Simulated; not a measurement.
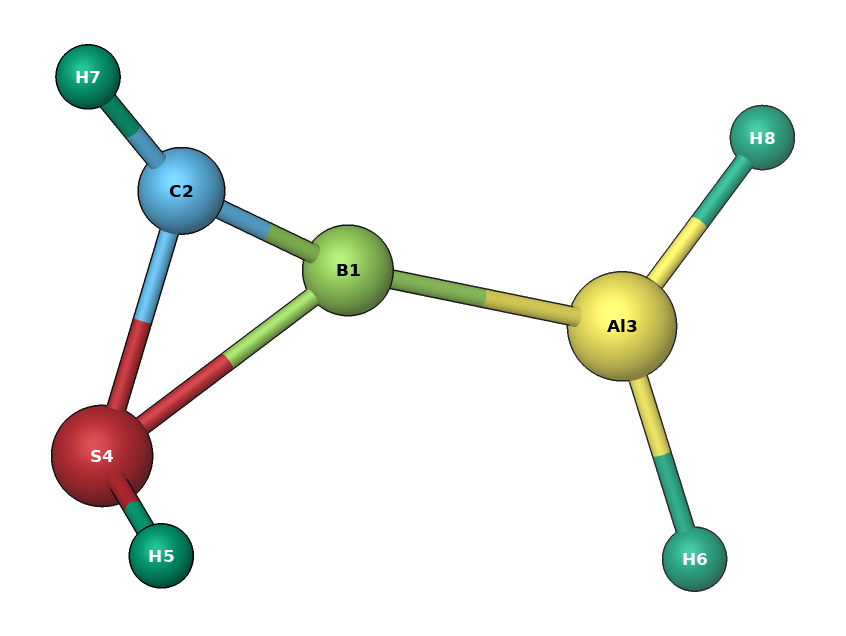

The atoms are numbered. The computed structure is the end point of a PBE0-D4/def2-TZVP optimisation. No frequency run is at hand to confirm it as a minimum.

List the bonds and their lengths.

```json
{"bond": "B1–C2", "length (Å)": "1.385"}
{"bond": "B1–Al3", "length (Å)": "2.080"}
{"bond": "B1–S4", "length (Å)": "2.021"}
{"bond": "C2–S4", "length (Å)": "1.789"}
{"bond": "C2–H7", "length (Å)": "1.075"}
{"bond": "Al3–H6", "length (Å)": "1.588"}
{"bond": "Al3–H8", "length (Å)": "1.589"}
{"bond": "S4–H5", "length (Å)": "1.361"}
```

Time and hardware: the PBE0-D4/def2-TZVP run behind this (8 atoms in its input) took 2.1 min (wall time) on 2 threads of Arm Neoverse V2. The host was shared with other jobs. The program was a development build.
